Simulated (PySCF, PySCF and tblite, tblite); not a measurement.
# C5H11NO: a path driven as rotation about a bond, and NMR exchange

How fast is rotation about a bond in C5H11NO (`CC(C)N(C)C=O`), and when do the exchanging lines merge?

Programs: PySCF 2.14.0 with density-fitted response routines of our own, and tblite 0.8.0. All values are computed, except where a source is named. Atoms count from 0 throughout.

### Step 1. The starting structure

18 atoms, charge 0, multiplicity 1; geometry from: force field or distance geometry start.

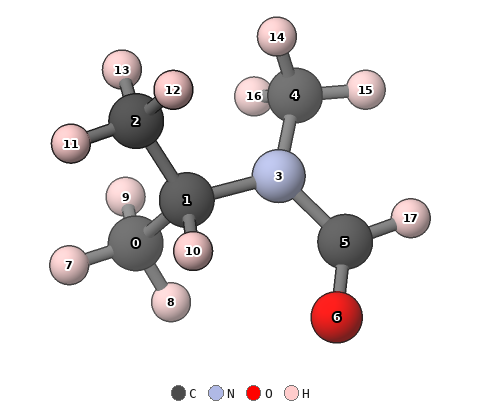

The starting geometry (carbon dark grey, nitrogen light blue, oxygen red, hydrogen pink), atoms numbered.

### Step 2. GFN2-xTB relaxation, start minimum

The job: settings as JSON, then the geometry in Å.

```
{"job": {"xc": "GFN2-xTB", "basis": "xTB", "kind": "relax"}, "charge": 0, "multiplicity": 1}
C     -1.336200    -0.829900    -0.754600
C     -0.713800     0.104100     0.275500
C     -0.929700     1.561700    -0.080700
N      0.710300    -0.221900     0.480800
C      1.708100     0.239100    -0.449500
C      1.037500    -1.226600     1.391000
O      0.260700    -1.831900     2.107800
H     -2.411300    -0.622900    -0.842700
H     -1.216000    -1.881100    -0.469900
H     -0.893700    -0.695500    -1.736400
H     -1.227500    -0.080200     1.235900
H     -2.013700     1.789500    -0.107700
H     -0.475500     2.230400     0.660500
H     -0.521700     1.805500    -1.072000
H      1.738900     1.341700    -0.437100
H      2.699900    -0.138400    -0.189600
H      1.450100    -0.105800    -1.456200
H      2.124700    -1.431500     1.433200
```

Command:

```sh
OMP_NUM_THREADS=1 python ens_run.py task.json out
```

This one command runs the whole study; its stages follow in the order run.

What it wrote:

```text
step      E/eV     max force
  0    -634.34487    2.091
  1    -634.41370    0.502
  2    -634.42366    0.399
  3    -634.43541    0.339
  4    -634.44257    0.289
  5    -634.44856    0.156
  6    -634.45187    0.138
  7    -634.45495    0.142
  8    -634.45630    0.107
  9    -634.45717    0.071
 10    -634.45794    0.071
 11    -634.45888    0.100
 12    -634.45991    0.098
 13    -634.46092    0.074
 14    -634.46182    0.060
 15    -634.46253    0.060
 16    -634.46303    0.062
 17    -634.46341    0.058
 18    -634.46382    0.055
 19    -634.46436    0.060
 20    -634.46504    0.096
 21    -634.46579    0.104
 22    -634.46653    0.076
 23    -634.46721    0.066
 24    -634.46781    0.065
 25    -634.46828    0.057
 26    -634.46861    0.043
 27    -634.46891    0.036
 28    -634.46928    0.043
 29    -634.46974    0.057
 30    -634.47027    0.058
 31    -634.47079    0.060
 32    -634.47134    0.059
 33    -634.47197    0.062
 34    -634.47266    0.068
 35    -634.47330    0.058
 36    -634.47386    0.052
 37    -634.47439    0.056
 38    -634.47489    0.056
 39    -634.47525    0.043
 40    -634.47547    0.038
 41    -634.47566    0.038
 42    -634.47593    0.054
 43    -634.47627    0.061
 44    -634.47661    0.040
 45    -634.47690    0.041
 46    -634.47716    0.042
 47    -634.47743    0.053
 48    -634.47766    0.050
 49    -634.47784    0.027
 50    -634.47797    0.027
 51    -634.47814    0.029
 52    -634.47835    0.040
 53    -634.47860    0.034
 54    -634.47886    0.038
 55    -634.47917    0.049
 56    -634.47952    0.054
 57    -634.47986    0.048
 58    -634.48013    0.040
 59    -634.48041    0.040
 60    -634.48073    0.044
 61    -634.48102    0.039
 62    -634.48119    0.024
 63    -634.48126    0.020
 64    -634.48132    0.022
 65    -634.48139    0.023
 66    -634.48147    0.020
 67    -634.48154    0.027
 68    -634.48160    0.024
 69    -634.48167    0.020
 70    -634.48176    0.030
 71    -634.48186    0.024
 72    -634.48200    0.031
 73    -634.48215    0.033
 74    -634.48229    0.033
 75    -634.48243    0.025
 76    -634.48253    0.022
 77    -634.48259    0.018
 78    -634.48264    0.019
 79    -634.48269    0.017
 80    -634.48274    0.013
 81    -634.48277    0.014
 82    -634.48280    0.012
 83    -634.48283    0.014
 84    -634.48287    0.016
 85    -634.48292    0.016
 86    -634.48297    0.018
 87    -634.48302    0.015
 88    -634.48306    0.016
 89    -634.48311    0.018
 90    -634.48316    0.020
 91    -634.48322    0.019
 92    -634.48327    0.015
 93    -634.48331    0.015
 94    -634.48336    0.015
 95    -634.48340    0.015
 96    -634.48343    0.012
 97    -634.48345    0.011
 98    -634.48346    0.014
 99    -634.48349    0.015
100    -634.48353    0.013
101    -634.48357    0.016
102    -634.48360    0.015
103    -634.48365    0.018
104    -634.48372    0.026
105    -634.48382    0.026
106    -634.48393    0.023
107    -634.48402    0.021
108    -634.48410    0.019
109    -634.48419    0.019
110    -634.48426    0.014
111    -634.48429    0.010
112    -634.48431    0.009
113    -634.48432    0.012
114    -634.48433    0.011
115    -634.48434    0.007
116    -634.48436    0.008
117    -634.48436    0.008
118    -634.48438    0.009
119    -634.48439    0.008
120    -634.48440    0.009
121    -634.48442    0.011
122    -634.48444    0.012
123    -634.48447    0.012
124    -634.48449    0.011
125    -634.48452    0.013
126    -634.48455    0.013
127    -634.48459    0.014
128    -634.48461    0.014
129    -634.48464    0.012
130    -634.48466    0.010
131    -634.48468    0.012
132    -634.48470    0.012
133    -634.48473    0.017
134    -634.48475    0.013
135    -634.48478    0.015
136    -634.48480    0.013
137    -634.48482    0.010
138    -634.48484    0.011
139    -634.48486    0.013
140    -634.48487    0.012
141    -634.48489    0.012
142    -634.48491    0.011
143    -634.48493    0.011
144    -634.48495    0.010
145    -634.48496    0.010
146    -634.48497    0.009
147    -634.48498    0.008
148    -634.48499    0.010
149    -634.48500    0.009
150    -634.48501    0.007
151    -634.48502    0.007
152    -634.48502    0.007
153    -634.48503    0.005
154    -634.48503    0.004
155    -634.48503    0.003
156    -634.48503    0.003
```

Relaxing gained 0.140 eV and moved the atoms by 0.30 Å on average (rms).

### Step 3. Relaxed scan, rotation

The job: settings as JSON, then the geometry in Å.

```
{"job": {"xc": "GFN2-xTB", "basis": "xTB", "coordinate": [["t", [0, 1, 3, 4], 0.16666666666666666], ["t", [0, 1, 3, 5], 0.16666666666666666], ["t", [2, 1, 3, 4], 0.16666666666666666], ["t", [2, 1, 3, 5], 0.16666666666666666], ["t", [10, 1, 3, 4], 0.16666666666666666], ["t", [10, 1, 3, 5], 0.16666666666666666]], "kind": "drive"}, "charge": 0, "multiplicity": 1}
C     -1.301708    -0.756033    -0.958427
C     -0.723556     0.003577     0.234739
C     -0.936435     1.509153     0.090596
N      0.683078    -0.320651     0.442389
C      1.645169     0.050038    -0.562965
C      1.046841    -0.951539     1.570856
O      0.304918    -1.290188     2.462763
H     -2.380945    -0.632500    -0.978392
H     -1.078041    -1.816776    -0.874575
H     -0.899941    -0.381665    -1.897509
H     -1.220840    -0.340968     1.148352
H     -2.000170     1.728540     0.120039
H     -0.453385     2.039816     0.907613
H     -0.540074     1.874512    -0.854225
H      1.699104     1.135812    -0.669713
H      2.628635    -0.317676    -0.274889
H      1.381819    -0.386206    -1.528181
H      2.136774    -1.140930     1.609874
```

What it wrote:

```text
point  coordinate     E/eV
  0    -42.500     -634.47633
  1    -57.400     -634.46056
  2    -72.200     -634.41689
  3    -87.100     -634.35416
  4   -102.300     -634.30214
  5   -117.400     -634.26156
  6   -132.800     -634.25390
  7   -148.000     -634.27818
```

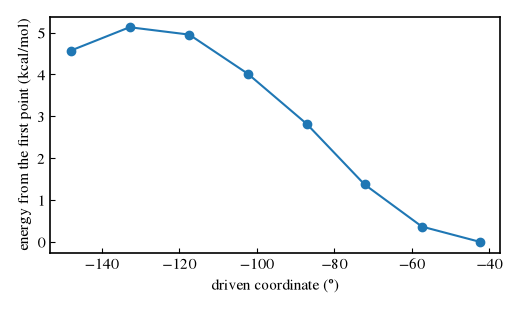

Energy along the scan.

### Step 4. Nudged elastic band, leg 1

Changed since step 3:

```diff
@@ -1,2 +1,2 @@
-{"job": {"xc": "GFN2-xTB", "basis": "xTB", "coordinate": [["t", [0, 1, 3, 4], 0.16666666666666666], ["t", [0, 1, 3, 5], 0.16666666666666666], ["t", [2, 1, 3, 4], 0.16666666666666666], ["t", [2, 1, 3, 5], 0.16666666666666666], ["t", [10, 1, 3, 4], 0.16666666666666666], ["t", [10, 1, 3, 5], 0.16666666666666666]], "kind": "drive"}, "charge": 0, "multiplicity": 1}
+{"job": {"xc": "GFN2-xTB", "basis": "xTB", "kind": "neb"}, "charge": 0, "multiplicity": 1}
 C     -1.301708    -0.756033    -0.958427
```

What it wrote:

```text
image   E - E0 / eV
  0       0.0000
  1       0.0243
  2       0.1312
  3       0.2229
  4       0.1939
  5       0.1112
  6       0.0391
```

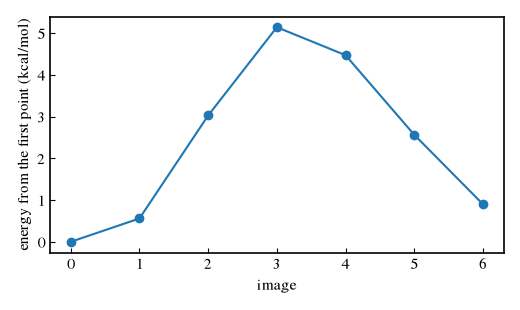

Energy along the band.

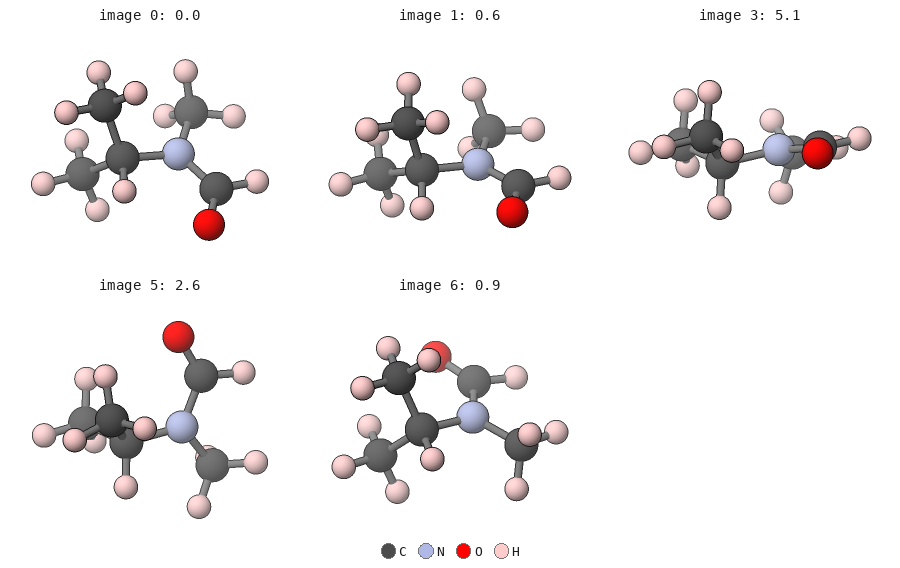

Images along the band, with energies in kcal/mol.

### Step 5. Saddle search, leg 1

The job: settings as JSON, then the geometry in Å.

```
{"job": {"xc": "GFN2-xTB", "basis": "xTB", "kind": "saddle"}, "charge": 0, "multiplicity": 1}
C     -1.026731    -0.099405    -1.392838
C     -0.700843    -0.126911     0.101271
C     -1.331416     1.103596     0.750832
N      0.751318    -0.186154     0.328053
C      1.535747    -0.938077    -0.625991
C      1.316926     0.148338     1.503524
O      0.783407     0.581971     2.495856
H     -2.101457     0.009169    -1.513240
H     -0.724621    -1.008821    -1.903779
H     -0.546678     0.753763    -1.866771
H     -1.148086    -1.030233     0.545487
H     -2.398096     1.110657     0.540704
H     -1.184526     1.096943     1.824714
H     -0.887272     2.010651     0.347769
H      1.553331    -0.449166    -1.600283
H      2.560188    -1.018769    -0.266773
H      1.134154    -1.948786    -0.741423
H      2.414654    -0.008767     1.472887
```

What it wrote:

```text
step      E/eV     max force
  0    -634.26216   0.0201
  1    -634.25776   0.0957
  2    -634.26066   0.0232
  3    -634.25886   0.0294
  4    -634.25715   0.0163
  5    -634.25534   0.0720
  6    -634.25646   0.0117
  7    -634.25549   0.0171
  8    -634.25469   0.0195
  9    -634.25409   0.0206
 10    -634.25368   0.0209
 11    -634.25340   0.0219
 12    -634.25339   0.0103
 13    -634.25339   0.0000
lowest wavenumbers (cm-1): -55.9 177.6 193.5 225.9 245.6 284.6
```

Point group C1; 1 imaginary mode, 56i cm⁻¹, carried by C2, O6, C0, C4. Steps downhill from it reached both ends.

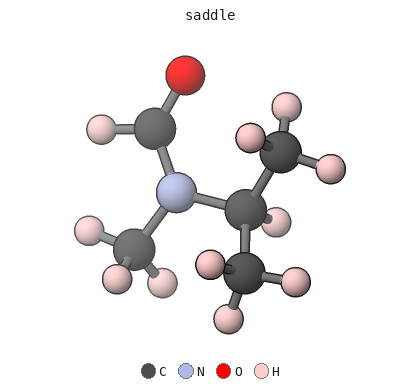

The saddle point.

### Step 6. Shieldings, start: BP86/pcSseg-1

The job: settings as JSON, then the geometry in Å.

```
{"job": {"kind": "nmr", "xc": "BP86", "basis": "pcSseg-1", "pop": false}, "charge": 0, "multiplicity": 1}
C     -1.301708    -0.756033    -0.958427
C     -0.723556     0.003577     0.234739
C     -0.936435     1.509153     0.090596
N      0.683078    -0.320651     0.442389
C      1.645169     0.050038    -0.562965
C      1.046841    -0.951539     1.570856
O      0.304918    -1.290188     2.462763
H     -2.380945    -0.632500    -0.978392
H     -1.078041    -1.816776    -0.874575
H     -0.899941    -0.381665    -1.897509
H     -1.220840    -0.340968     1.148352
H     -2.000170     1.728540     0.120039
H     -0.453385     2.039816     0.907613
H     -0.540074     1.874512    -0.854225
H      1.699104     1.135812    -0.669713
H      2.628635    -0.317676    -0.274889
H      1.381819    -0.386206    -1.528181
H      2.136774    -1.140930     1.609874
```

What it wrote:

```text
coarse grid: 14400 points
cycle   1  E = -326.8262361734  dE =  7.389e-01  |g| = 9.979e-01  |ddm| = 3.601e+00
cycle   2  E = -325.2610327590  dE =  1.565e+00  |g| = 2.740e+00  |ddm| = 4.456e+00
cycle   3  E = -326.9731013540  dE = -1.712e+00  |g| = 5.027e-01  |ddm| = 4.129e+00
cycle   4  E = -327.0245598279  dE = -5.146e-02  |g| = 2.221e-01  |ddm| = 5.849e-01
cycle   5  E = -327.0337214808  dE = -9.162e-03  |g| = 1.013e-01  |ddm| = 2.286e-01
cycle   6  E = -327.0357925658  dE = -2.071e-03  |g| = 2.107e-02  |ddm| = 7.393e-02
cycle   7  E = -327.0358872189  dE = -9.465e-05  |g| = 5.388e-03  |ddm| = 1.761e-02
cycle   8  E = -327.0358936805  dE = -6.462e-06  |g| = 1.577e-03  |ddm| = 6.962e-03
final grid: 137336 points
cycle   9  E = -327.1068313455  dE = -5.455e-05  |g| = 1.100e-02  |ddm| = 3.224e-02
cycle  10  E = -327.1066607256  dE =  1.706e-04  |g| = 3.089e-02  |ddm| = 3.037e-02
cycle  11  E = -327.1068520748  dE = -1.913e-04  |g| = 4.166e-03  |ddm| = 2.518e-02
cycle  12  E = -327.1068561473  dE = -4.073e-06  |g| = 4.546e-04  |ddm| = 3.156e-03
cycle  13  E = -327.1068561516  dE = -4.256e-09  |g| = 1.617e-04  |ddm| = 6.659e-04
cycle  14  E = -327.1068561571  dE = -5.562e-09  |g| = 3.664e-05  |ddm| = 1.773e-04
cycle  15  E = -327.1068561574  dE = -2.466e-10  |g| = 1.560e-05  |ddm| = 3.795e-05
converged SCF energy = -327.1068561574

GIAO shielding tensors (ppm)
atom      isotropic    diamagn.    paramagn.     s11        s22        s33       span
  0 C      160.727     248.667     -87.940    139.159    156.861    186.162     47.003
  1 C      137.841     247.461    -109.619    105.080    149.925    158.519     53.438
  2 C      160.314     248.849     -88.535    139.971    155.936    185.035     45.065
  3 N      112.434     333.793    -221.359    -24.943    151.391    210.855    235.797
  4 C      152.152     247.188     -95.037    134.317    140.718    181.420     47.103
  5 C       25.024     246.169    -221.146    -60.956     65.289     70.738    131.694
  6 O      -70.972     402.574    -473.546   -349.927   -169.642    306.652    656.579
  7 H       30.521      30.365       0.156     26.657     27.984     36.922     10.265
  8 H       30.717      31.203      -0.486     26.670     28.233     37.247     10.578
  9 H       30.347      31.849      -1.502     26.607     29.778     34.656      8.049
 10 H       26.534      33.477      -6.944     22.818     25.912     30.870      8.052
 11 H       30.472      30.368       0.104     26.614     27.949     36.853     10.239
 12 H       30.678      31.250      -0.572     26.721     28.091     37.221     10.500
 13 H       30.390      31.914      -1.524     26.770     29.731     34.670      7.900
 14 H       28.907      31.063      -2.155     23.985     27.982     34.755     10.770
 15 H       28.837      30.539      -1.702     25.715     27.162     33.634      7.919
 16 H       28.900      31.248      -2.348     23.929     28.293     34.477     10.548
 17 H       23.581      28.671      -5.089     19.546     24.428     26.771      7.225
```

Wall time 38 s (1 thread of Intel Xeon Platinum 8488C, shared host); peak memory 0.62 GiB.

Key values: HOMO -5.72 eV, LUMO -0.21 eV; dipole 3.90 D.

### Step 7. Shieldings, saddle of leg 1: BP86/pcSseg-1

The job: settings as JSON, then the geometry in Å.

```
{"job": {"kind": "nmr", "xc": "BP86", "basis": "pcSseg-1", "pop": false}, "charge": 0, "multiplicity": 1}
C     -0.993991    -0.020711    -1.413033
C     -0.696742    -0.140210     0.084871
C     -1.377053     1.020577     0.804276
N      0.752440    -0.188606     0.323947
C      1.507961    -1.027138    -0.580664
C      1.361633     0.279918     1.429536
O      0.881612     0.863325     2.370137
H     -2.064676     0.106006    -1.550058
H     -0.691276    -0.903654    -1.968341
H     -0.492773     0.850940    -1.827421
H     -1.125287    -1.087023     0.452221
H     -2.436275     1.018114     0.557694
H     -1.266102     0.942099     1.879502
H     -0.944240     1.965108     0.484366
H      1.595353    -0.567959    -1.566828
H      2.510850    -1.181033    -0.186212
H      1.026984    -2.002893    -0.683795
H      2.451584     0.073140     1.389802
```

What it wrote:

```text
coarse grid: 14400 points
cycle   1  E = -326.8119239555  dE =  7.414e-01  |g| = 1.005e+00  |ddm| = 3.607e+00
cycle   2  E = -325.0903340385  dE =  1.722e+00  |g| = 2.830e+00  |ddm| = 4.837e+00
cycle   3  E = -326.9650663593  dE = -1.875e+00  |g| = 4.882e-01  |ddm| = 4.537e+00
cycle   4  E = -327.0123861620  dE = -4.732e-02  |g| = 2.309e-01  |ddm| = 5.826e-01
cycle   5  E = -327.0225800766  dE = -1.019e-02  |g| = 9.789e-02  |ddm| = 2.309e-01
cycle   6  E = -327.0244753692  dE = -1.895e-03  |g| = 2.353e-02  |ddm| = 7.557e-02
cycle   7  E = -327.0245983089  dE = -1.229e-04  |g| = 4.771e-03  |ddm| = 1.998e-02
cycle   8  E = -327.0246029731  dE = -4.664e-06  |g| = 1.683e-03  |ddm| = 5.714e-03
final grid: 137336 points
cycle   9  E = -327.0967695585  dE = -7.867e-05  |g| = 1.062e-02  |ddm| = 4.627e-02
cycle  10  E = -327.0966353254  dE =  1.342e-04  |g| = 2.764e-02  |ddm| = 2.768e-02
cycle  11  E = -327.0967879649  dE = -1.526e-04  |g| = 5.070e-03  |ddm| = 2.327e-02
cycle  12  E = -327.0967937650  dE = -5.800e-06  |g| = 4.670e-04  |ddm| = 3.984e-03
cycle  13  E = -327.0967938234  dE = -5.839e-08  |g| = 1.446e-04  |ddm| = 6.462e-04
cycle  14  E = -327.0967938275  dE = -4.106e-09  |g| = 4.860e-05  |ddm| = 1.697e-04
cycle  15  E = -327.0967938280  dE = -4.671e-10  |g| = 1.541e-05  |ddm| = 4.968e-05
converged SCF energy = -327.0967938280

GIAO shielding tensors (ppm)
atom      isotropic    diamagn.    paramagn.     s11        s22        s33       span
  0 C      155.219     250.283     -95.064    139.183    146.964    179.510     40.327
  1 C      125.982     245.630    -119.648    111.531    113.047    153.367     41.836
  2 C      157.864     248.341     -90.478    145.025    152.908    175.658     30.634
  3 N      120.946     334.387    -213.441     -2.721    158.427    207.132    209.853
  4 C      144.374     246.381    -102.008    126.671    131.101    175.349     48.678
  5 C       22.098     245.603    -223.505    -64.388     58.558     72.124    136.512
  6 O      -89.164     402.507    -491.671   -376.780   -173.686    282.975    659.755
  7 H       30.728      30.960      -0.232     26.547     29.160     36.477      9.930
  8 H       30.059      31.887      -1.828     25.488     29.312     35.377      9.889
  9 H       30.659      32.160      -1.500     28.101     28.565     35.312      7.211
 10 H       28.167      32.291      -4.124     25.075     26.819     32.606      7.531
 11 H       30.822      30.579       0.243     26.401     29.353     36.712     10.311
 12 H       27.688      31.184      -3.496     20.849     27.975     34.240     13.391
 13 H       30.527      31.876      -1.349     27.867     28.536     35.179      7.312
 14 H       28.757      30.845      -2.088     24.067     27.812     34.393     10.326
 15 H       28.727      30.374      -1.647     25.729     27.144     33.309      7.580
 16 H       29.210      30.519      -1.309     25.757     26.747     35.125      9.369
 17 H       23.364      28.792      -5.427     18.685     24.845     26.563      7.878
```

Run time: 38 s. Hardware: 1 thread of Intel Xeon Platinum 8488C, shared host; peak memory 0.63 GiB.

Key values: HOMO -5.56 eV, LUMO -0.32 eV; dipole 3.91 D.

### Step 8. Shieldings, end: BP86/pcSseg-1

The job: settings as JSON, then the geometry in Å.

```
{"job": {"kind": "nmr", "xc": "BP86", "basis": "pcSseg-1", "pop": false}, "charge": 0, "multiplicity": 1}
C     -0.864495     0.758867    -1.405319
C     -0.663563    -0.152359    -0.196148
C     -1.479609     0.325953     1.002993
N      0.757182    -0.242505     0.150505
C      1.367416    -1.544505     0.071528
C      1.455099     0.841298     0.523670
O      1.036310     1.970761     0.620680
H     -1.911817     0.763360    -1.695030
H     -0.269805     0.410745    -2.247351
H     -0.561543     1.771497    -1.156626
H     -0.980041    -1.167992    -0.459627
H     -2.537010     0.329760     0.752760
H     -1.323782    -0.331423     1.855829
H     -1.176596     1.332390     1.275503
H      1.301542    -1.938048    -0.946412
H      2.417267    -1.478636     0.351594
H      0.868922    -2.243817     0.748202
H      2.511835     0.591782     0.747682
```

What it wrote:

```text
coarse grid: 14400 points
cycle   1  E = -326.8217458722  dE =  7.387e-01  |g| = 1.000e+00  |ddm| = 3.601e+00
cycle   2  E = -325.0558804412  dE =  1.766e+00  |g| = 2.853e+00  |ddm| = 5.009e+00
cycle   3  E = -326.9698346016  dE = -1.914e+00  |g| = 4.983e-01  |ddm| = 4.737e+00
cycle   4  E = -327.0193269430  dE = -4.949e-02  |g| = 2.430e-01  |ddm| = 6.119e-01
cycle   5  E = -327.0306190850  dE = -1.129e-02  |g| = 1.021e-01  |ddm| = 2.420e-01
cycle   6  E = -327.0326592964  dE = -2.040e-03  |g| = 2.457e-02  |ddm| = 7.791e-02
cycle   7  E = -327.0327942990  dE = -1.350e-04  |g| = 5.244e-03  |ddm| = 2.253e-02
cycle   8  E = -327.0327996054  dE = -5.306e-06  |g| = 1.794e-03  |ddm| = 5.971e-03
final grid: 137336 points
cycle   9  E = -327.1043895364  dE = -5.983e-05  |g| = 1.035e-02  |ddm| = 4.320e-02
cycle  10  E = -327.1042394918  dE =  1.500e-04  |g| = 2.887e-02  |ddm| = 2.954e-02
cycle  11  E = -327.1044083761  dE = -1.689e-04  |g| = 4.050e-03  |ddm| = 2.418e-02
cycle  12  E = -327.1044122107  dE = -3.835e-06  |g| = 3.592e-04  |ddm| = 2.900e-03
cycle  13  E = -327.1044122190  dE = -8.269e-09  |g| = 1.431e-04  |ddm| = 5.429e-04
cycle  14  E = -327.1044122232  dE = -4.198e-09  |g| = 3.436e-05  |ddm| = 1.572e-04
cycle  15  E = -327.1044122180  dE =  5.233e-09  |g| = 1.520e-05  |ddm| = 3.490e-05
cycle  16  E = -327.1044122180  dE = -4.513e-11  |g| = 3.672e-06  |ddm| = 1.066e-05
converged SCF energy = -327.1044122180

GIAO shielding tensors (ppm)
atom      isotropic    diamagn.    paramagn.     s11        s22        s33       span
  0 C      163.169     248.643     -85.473    140.546    164.607    184.355     43.808
  1 C      123.211     246.199    -122.988    104.638    110.932    154.063     49.425
  2 C      163.258     248.639     -85.382    140.719    164.673    184.381     43.662
  3 N      117.734     335.416    -217.683     -7.130    161.532    198.798    205.928
  4 C      143.697     245.618    -101.922    121.208    129.600    180.282     59.073
  5 C       23.588     247.316    -223.728    -58.991     63.533     66.220    125.212
  6 O      -90.032     403.586    -493.619   -387.176   -175.660    292.740    679.916
  7 H       30.946      30.529       0.417     26.743     28.712     37.382     10.639
  8 H       30.624      31.331      -0.708     26.489     28.843     36.540     10.051
  9 H       28.750      31.505      -2.754     23.603     29.586     33.062      9.458
 10 H       28.690      33.900      -5.210     25.414     28.842     31.814      6.400
 11 H       30.951      30.528       0.423     26.739     28.730     37.384     10.645
 12 H       30.624      31.322      -0.698     26.485     28.838     36.550     10.065
 13 H       28.743      31.506      -2.764     23.574     29.594     33.061      9.487
 14 H       28.843      30.208      -1.366     24.149     27.514     34.865     10.716
 15 H       28.641      30.031      -1.390     25.487     26.795     33.640      8.153
 16 H       28.843      30.206      -1.363     24.149     27.514     34.864     10.715
 17 H       23.429      29.318      -5.890     19.059     24.083     27.144      8.084
```

It took 41 s on 1 thread of Intel Xeon Platinum 8488C, shared host; peak memory 0.63 GiB.

Key values: HOMO -5.64 eV, LUMO -0.28 eV; dipole 3.83 D.

[end of part 1 of 2]
